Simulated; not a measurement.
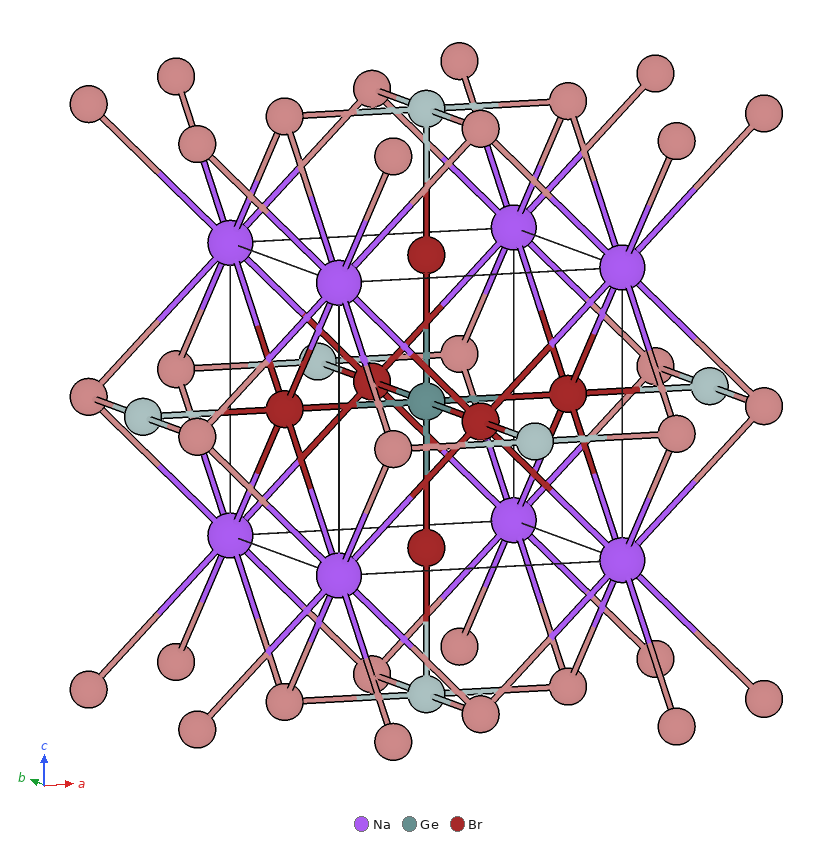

A ball-and-stick rendering, viewed slightly off an axis. The conventional unit cell is drawn as a box. The bonded neighbours beyond the faces are included, in fainter colours.

NaGeBr3, space group P4/mmm (No. 123), a = 5.583 Å, b = 5.583 Å, c = 5.439 Å, α = 90.00°, β = 90.00°, γ = 90.00°. Origin of the cell: a structure type filled with these elements by a generator (whether the compound takes this form wasn't checked). The cell was then strained or its atoms displaced on purpose. A calculation with the program used it as input.

This one geometry was computed with an electronic-structure code (DFT, plane waves, PAW) at three levels of theory: PBE, r2SCAN and HSE06. It was relaxed with r2SCAN and then strained.

Q: How does the band gap change with the level of theory?

A: PBE: a gap of 0.52 eV, direct; r2SCAN: a gap of 0.63 eV, direct; HSE06: a gap of 0.98 eV, direct.

Q: Collect the results in a table.

A:
| level | cutoff (eV) | k-mesh of the run's cell | gap (eV) | pressure (GPa) |
| --- | --- | --- | --- | --- |
| PBE | 420 | 6×6×6 | 0.52 | -0.3 |
| r2SCAN | 500 | 6×6×6 | 0.63 | -1.0 |
| HSE06 | 420 | 4×4×4 | 0.98 | -0.5 |

Gaps are taken on the k-mesh, the band path or extra points of each run.

Wall time of the runs with 5 atoms in the input: PBE single point, 3.1 s; r2SCAN single point, 6.2 s; HSE06 single point, 47 s. They ran on 4 threads of Arm Neoverse V2. The times give a sense of scale, and aren't a controlled comparison. The hosts were shared, and the program was a development build.
